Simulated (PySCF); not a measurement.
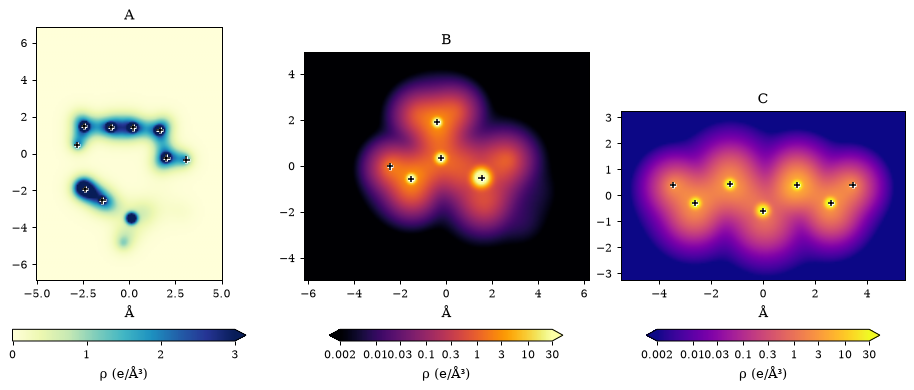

The total electron density of 3 systems, each on a plane through atoms (crosses mark nuclei in the plane).

The calculation used PBE0/pcSseg-1, SCF density, gas phase, non-relativistic in PySCF.

System 1: C7H13NSi2, the plane of atoms C3, C4 and C5. Geometry: GFN2-xTB.

```yaml
atoms:
  - { symbol: C, position_ang: [2.5690, 2.3850, -0.3682] }
  - { symbol: C, position_ang: [2.2956, 0.9890, -0.1091] }
  - { symbol: C, position_ang: [2.0794, -0.1697, 0.1080] }
  - { symbol: C, position_ang: [1.6989, -1.5467, 0.3675] }
  - { symbol: C, position_ang: [0.1702, -1.6673, 0.4180] }
  - { symbol: C, position_ang: [-0.4586, -1.3646, -0.9400] }
  - { symbol: Si, position_ang: [-2.3398, -1.1068, -0.8403] }
  - { symbol: Si, position_ang: [-2.7765, 0.7786, 0.4377] }
  - { symbol: C, position_ang: [-1.5524, 2.1130, -0.0240] }
  - { symbol: N, position_ang: [-0.7957, 2.9134, -0.3424] }
  - { symbol: H, position_ang: [3.1305, 2.8183, 0.4593] }
  - { symbol: H, position_ang: [1.6240, 2.9174, -0.4747] }
  - { symbol: H, position_ang: [3.1461, 2.4936, -1.2865] }
  - { symbol: H, position_ang: [2.1304, -1.8677, 1.3206] }
  - { symbol: H, position_ang: [2.0968, -2.1923, -0.4220] }
  - { symbol: H, position_ang: [-0.2023, -0.9629, 1.1683] }
  - { symbol: H, position_ang: [-0.1074, -2.6749, 0.7376] }
  - { symbol: H, position_ang: [0.0053, -0.4578, -1.3384] }
  - { symbol: H, position_ang: [-0.2122, -2.1702, -1.6350] }
  - { symbol: H, position_ang: [-2.9645, -2.2947, -0.2357] }
  - { symbol: H, position_ang: [-2.8757, -0.9905, -2.2035] }
  - { symbol: H, position_ang: [-4.0731, 1.4295, 0.2131] }
  - { symbol: H, position_ang: [-2.5928, 0.6551, 1.8901] }
```

System 2: C6H16BNSi (SMILES [H]/N=C\C(C)(C)[SiH2]B(C)C), the plane of atoms C1, B2 and C3. Geometry: GFN2-xTB.

```json
{"atom": "C", "x (Å)": "2.4251", "y (Å)": "1.1708", "z (Å)": "1.1102"}
{"atom": "B", "x (Å)": "1.8177", "y (Å)": "0.0878", "z (Å)": "0.1387"}
{"atom": "C", "x (Å)": "2.3699", "y (Å)": "-1.3824", "z (Å)": "0.1964"}
{"atom": "Si", "x (Å)": "0.3558", "y (Å)": "0.5303", "z (Å)": "-1.0961"}
{"atom": "C", "x (Å)": "-1.3472", "y (Å)": "0.0535", "z (Å)": "-0.2595"}
{"atom": "C", "x (Å)": "-1.5205", "y (Å)": "0.8573", "z (Å)": "1.0268"}
{"atom": "C", "x (Å)": "-2.5012", "y (Å)": "0.3438", "z (Å)": "-1.2149"}
{"atom": "C", "x (Å)": "-1.2389", "y (Å)": "-1.4057", "z (Å)": "-0.0134"}
{"atom": "N", "x (Å)": "-0.8942", "y (Å)": "-2.0298", "z (Å)": "1.0261"}
{"atom": "H", "x (Å)": "3.2808", "y (Å)": "1.6215", "z (Å)": "0.6021"}
{"atom": "H", "x (Å)": "1.7537", "y (Å)": "1.9930", "z (Å)": "1.3515"}
{"atom": "H", "x (Å)": "2.8122", "y (Å)": "0.7606", "z (Å)": "2.0419"}
{"atom": "H", "x (Å)": "1.5931", "y (Å)": "-2.0237", "z (Å)": "0.6232"}
{"atom": "H", "x (Å)": "3.2636", "y (Å)": "-1.5148", "z (Å)": "0.8038"}
{"atom": "H", "x (Å)": "2.5657", "y (Å)": "-1.7988", "z (Å)": "-0.7910"}
{"atom": "H", "x (Å)": "0.1575", "y (Å)": "1.9518", "z (Å)": "-1.4501"}
{"atom": "H", "x (Å)": "0.3342", "y (Å)": "-0.1726", "z (Å)": "-2.3944"}
{"atom": "H", "x (Å)": "-1.5841", "y (Å)": "1.9194", "z (Å)": "0.7991"}
{"atom": "H", "x (Å)": "-0.6824", "y (Å)": "0.7119", "z (Å)": "1.7074"}
{"atom": "H", "x (Å)": "-2.4373", "y (Å)": "0.5653", "z (Å)": "1.5422"}
{"atom": "H", "x (Å)": "-3.4550", "y (Å)": "0.0971", "z (Å)": "-0.7465"}
{"atom": "H", "x (Å)": "-2.4076", "y (Å)": "-0.2409", "z (Å)": "-2.1273"}
{"atom": "H", "x (Å)": "-2.5185", "y (Å)": "1.3972", "z (Å)": "-1.4862"}
{"atom": "H", "x (Å)": "-1.4341", "y (Å)": "-2.0293", "z (Å)": "-0.8841"}
{"atom": "H", "x (Å)": "-0.7195", "y (Å)": "-1.4392", "z (Å)": "1.8391"}
```

System 3: C3H12BN (SMILES CC[BH2-][NH2+]C), the plane of atoms C1, C2 and B3. Geometry: GFN2-xTB.

```xyz
17

C     2.6243    0.0815    0.1774
C     1.2497   -0.5843    0.1891
B     0.0322    0.4933    0.0625
N    -1.3382   -0.4258    0.0979
C    -2.5873    0.3205   -0.0006
H     2.7068    0.7821    1.0054
H     3.4294   -0.6495    0.2632
H     2.7626    0.6384   -0.7466
H     1.1677   -1.1675    1.1149
H     1.2219   -1.3121   -0.6316
H     0.0110    1.0616   -0.9858
H    -0.0495    1.2261    0.9998
H    -1.2505   -1.0848   -0.6704
H    -1.2979   -0.9482    0.9683
H    -2.5878    0.8846   -0.9306
H    -3.4622   -0.3329    0.0274
H    -2.6392    1.0291    0.8230
```

Match each panel to its system.

Answer. Panel A is system 1, C7H13NSi2: the plane holds C, N and H. C–N (1.15 Å): the density is about 3.6 e/Å³ at the midpoint. Panel B is system 2, C6H16BNSi: the plane holds C, B, Si and H. C–B (1.57 Å): ρ is about 1.4 e/Å³ halfway. Panel C is system 3, C3H12BN: the plane holds C, B, N and H. C–N (1.46 Å): ρ at the midpoint is about 1.9 e/Å³.

Timing: 3 timed runs behind this (PBE0/pcSseg-1 NMR shielding; inputs of 17 to 25 atoms) took 33 s to 2.5 min of wall time each, on one thread of Arm Neoverse N1. The hosts were shared with other jobs, which can slow a run.
